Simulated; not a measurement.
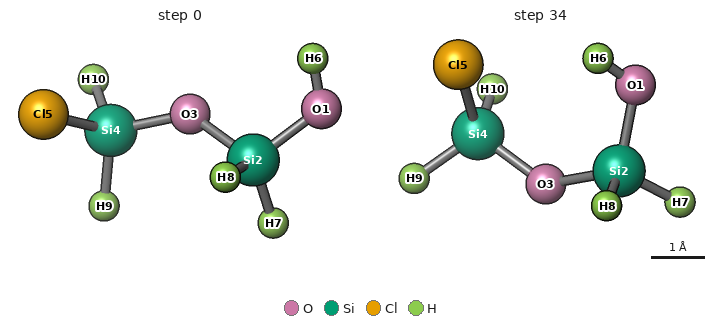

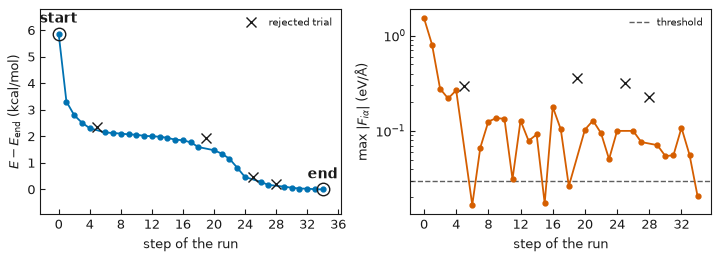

First and last geometry of a relaxation of Si2H5O2Cl (coarse preliminary run), with the history of the run. The picture is a ball-and-stick view, seen at a tilt.

The start comes from a force field.

The calculation used RKS PBE-D4/def2-SVP. Settings: force threshold 0.03 eV/Å; at most 200 steps.

What do the curves and the structures tell?

It converged. The atom that moves furthest after the best rigid fit is H6 (1.43 Å). Largest moves by element: H 1.43 Å, Cl 1.41 Å, O 1.34 Å, Si 0.25 Å. Among the contacts that change: Si4–Cl5 2.019 → 2.104 Å, O1–Si2 1.633 → 1.671 Å, Si2–O3 1.723 → 1.693 Å, Si2–H7 1.466 → 1.492 Å. Bond angles that change, for instance: O1–Si2–H8 108.8° → 112.8°, Si2–O1–H6 117.6° → 114.1°, O1–Si2–H7 109.6° → 106.6°. Among other motions, groups turn about Si2–O3 by about 165°, O3–Si4 by about 115°, O1–Si2 by about 20°. The energy falls by 5.87 kcal/mol in 30 accepted moves (34 points after the start). Largest force component: 1.5 eV/Å at the start, 0.021 eV/Å at the end. The line search rejected the trial steps at points 5, 19, 25, 28 of the run, counted from 0. The forces were under the threshold at step 6 (counted from 0), but the run went on from there. The run took about 110 core-seconds on a shared host.

```csv
step,"E − E(0), kcal/mol","largest force component, eV/Å",note
0,0.00,1.5260,
1,-2.56,0.8047,
2,-3.07,0.2770,
3,-3.36,0.2188,
4,-3.56,0.2667,
5,-3.50,0.2974,rejected
6,-3.72,0.0167,
7,-3.74,0.0668,
8,-3.77,0.1254,
9,-3.79,0.1364,
10,-3.81,0.1338,
11,-3.85,0.0312,
13,-3.88,0.0787,
14,-3.92,0.0917,
15,-3.99,0.0173,
16,-4.02,0.1787,
18,-4.27,0.0263,
19,-3.93,0.3561,rejected
20,-4.39,0.1030,
21,-4.52,0.1283,
23,-5.05,0.0505,
24,-5.40,0.1000,
25,-5.40,0.3207,rejected
26,-5.58,0.1000,
28,-5.68,0.2244,rejected
29,-5.76,0.0709,
30,-5.80,0.0544,
31,-5.84,0.0555,
33,-5.86,0.0561,
34,-5.87,0.0207,
```
